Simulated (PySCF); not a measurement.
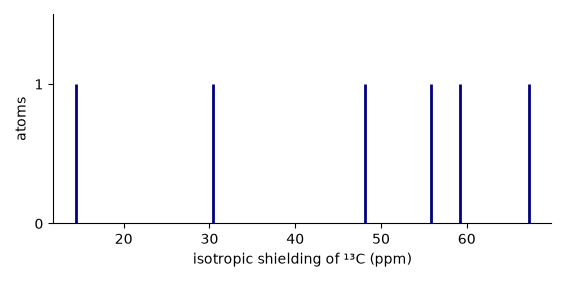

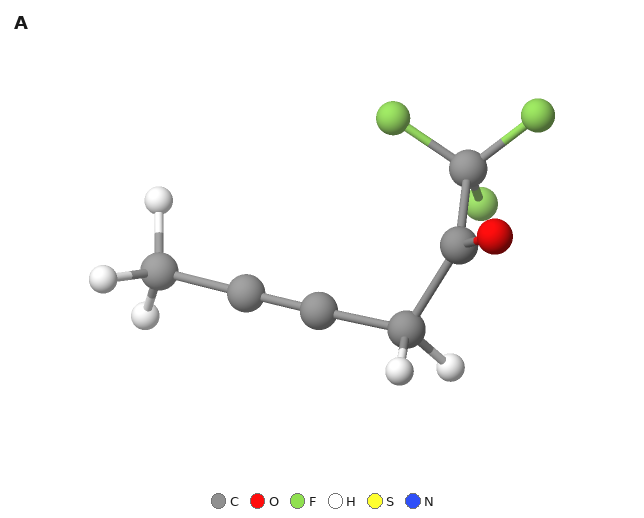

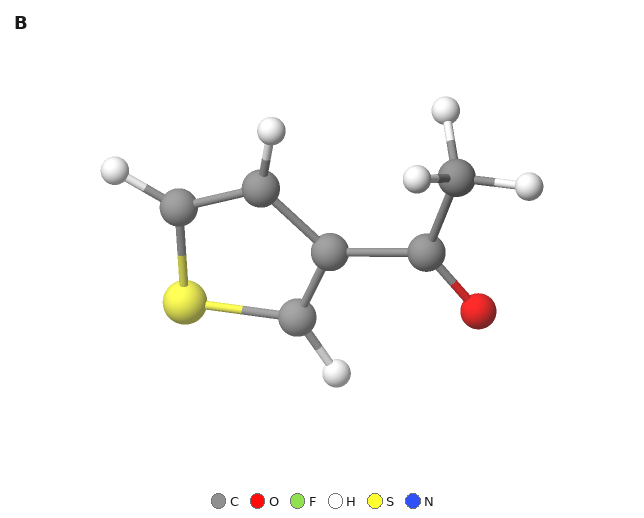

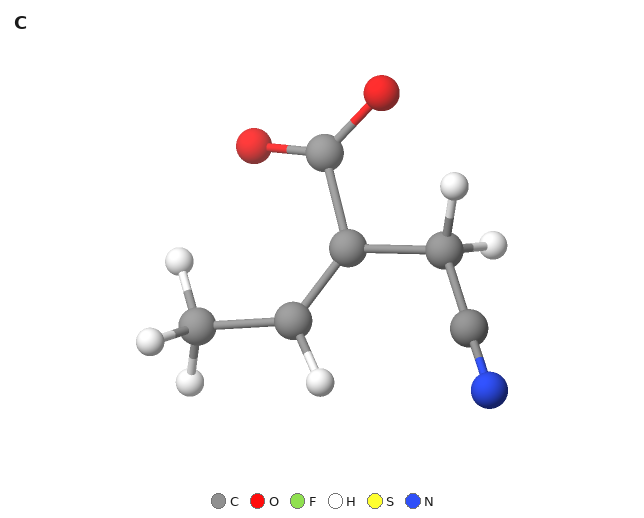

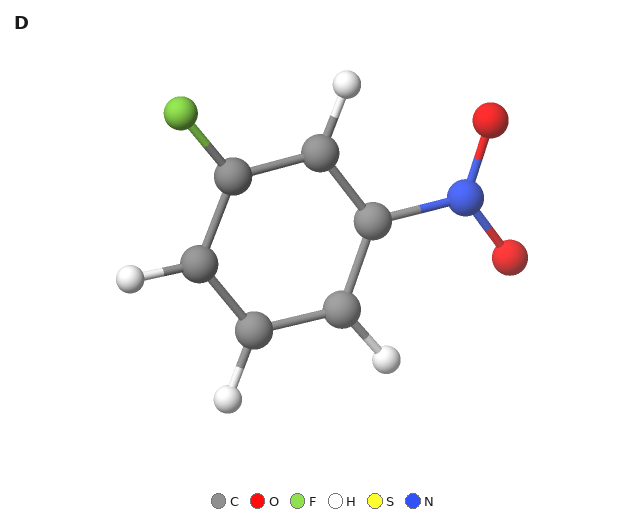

The sticks are computed shieldings of one of the molecules, for one fixed geometry (PBE0-D3(BJ)/def2-SVP) without averaging over rotations. Low shielding means a high chemical shift. Method: GIAO PBE0/pcSseg-1 NMR shielding, non-relativistic, IEF-PCM cyclohexane (PySCF 2.14.0).

Match the spectrum to a structure.

D, `O=[N+]([O-])c1cccc(F)c1`. Its 6 C atoms give lines at 14.4, 30.4, 48.2, 55.8, 59.2, 67.2 ppm.

Cost: 4 timed runs behind this (PBE0/pcSseg-1 NMR shielding; inputs of 14 to 15 atoms) needed 31 to 67 s of wall time each, on one thread of Intel Xeon Platinum 8259CL (where recorded). Some hosts were shared with other jobs, which can slow a run.
